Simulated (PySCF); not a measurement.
# C₄H₈BO₂S (doublet): what the fields show

```csv
atom,x (Å),y (Å),z (Å)
C,2.4113,0.2843,-0.7748
C,1.5658,0.4078,0.4877
S,2.0662,-0.8200,1.7189
B,0.0097,0.1347,0.2790
O,-0.4843,-0.7587,-0.6212
C,-1.8930,-0.7989,-0.4978
C,-2.2205,0.2215,0.6193
O,-0.9637,0.7386,1.0147
H,3.4688,0.3815,-0.5374
H,2.2421,-0.6819,-1.2427
H,2.1335,1.0647,-1.4798
H,1.7266,1.3772,0.9666
H,-2.1933,-1.8172,-0.2351
H,-2.3377,-0.5255,-1.4590
H,-2.8435,1.0475,0.2648
H,-2.6957,-0.2469,1.4854
```

Geometry: GFN2-xTB.

All numbers below come from UKS B3LYP, pcH-1 on B C H O S, non-relativistic, mean-field spin-orbit, GIAO in PySCF 2.14.0, density-fitted response routines.

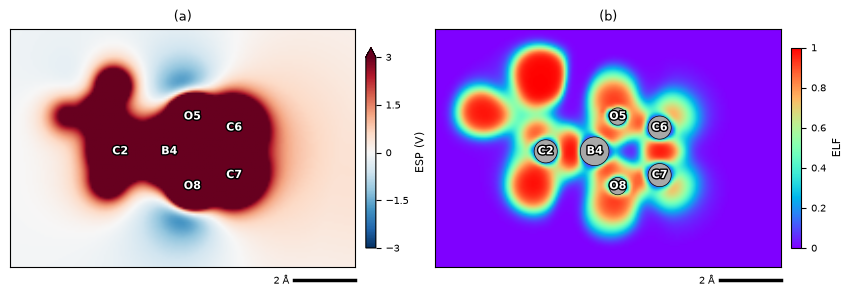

Figure 1. (a) electrostatic potential; (b) ELF on the plane of atoms C2, B4 and O8. Grey discs cover the atomic cores in the ELF map.

Describe what can be read from this map.

Answer. Atoms in the plane: C, B and O. B–O (1.36 Å): the ELF peaks at about 0.90 between the atoms (a polar covalent bond). C–O (1.41 Å): the ELF peaks at about 0.90 between the atoms, as expected for a polar covalent bond. C–C (1.55 Å): the ELF peaks at about 0.95 between the atoms, as expected for a shared electron pair. C–B (1.59 Å): the ELF peaks at about 1 between the atoms (localised, covalent bonding). The ELF also peaks beside O8 and O5, away from the bonds: non-bonding electrons, paired or unpaired. In this plane, outside the dense part of the molecule, the potential is most negative (−1.8 V) near O8.

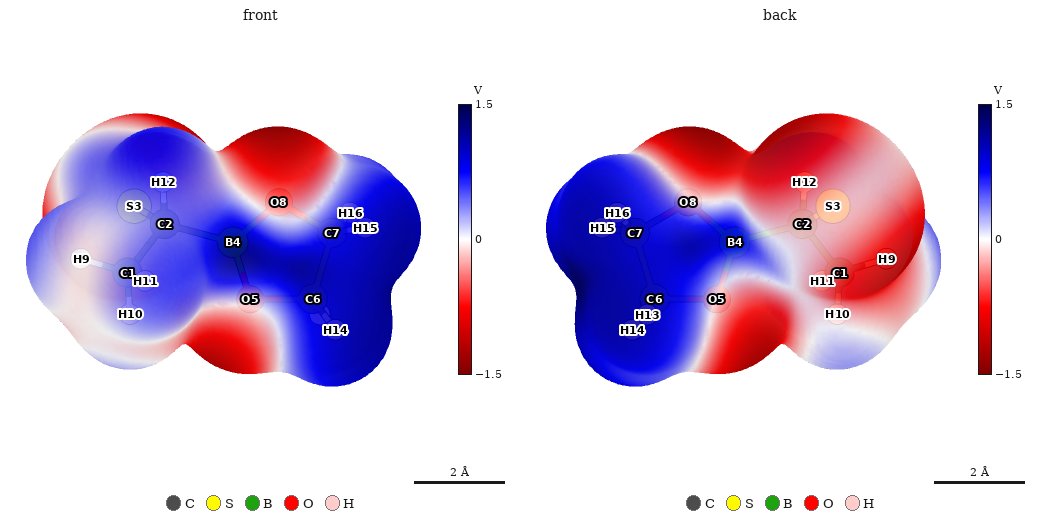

Figure 2. The molecular electrostatic potential painted on the density surface at 0.002 e/bohr³, seen from the front and from behind; the colour scale runs from red (negative) to blue (positive).

Where is the surface potential most negative and most positive?

Answer. The most negative region (about −1.3 V, or −30 kcal/mol for a unit charge) lies over O8, the most positive (about +1.4 V, or +32 kcal/mol for a unit charge) over C6 and C7. O8 is a likely acceptor of a hydrogen bond.

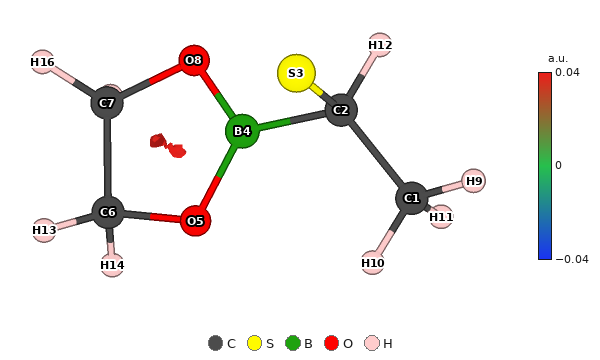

Figure 3. Non-covalent interaction (NCI) plot: the surface where the reduced density gradient is 0.4, for densities under 0.05 a.u., coloured by sign(λ₂)ρ; seen at an oblique angle.

Identify the weak interactions.

Answer. Inside the ring or cage of B4, O5, C6, C7 and O8: steric crowding (red).

The PySCF run behind this (16 atoms in its input) needed 75 s on one thread of Arm Neoverse V2, with a peak memory of 1.1 GiB. The host was shared with other jobs, which can slow a run.
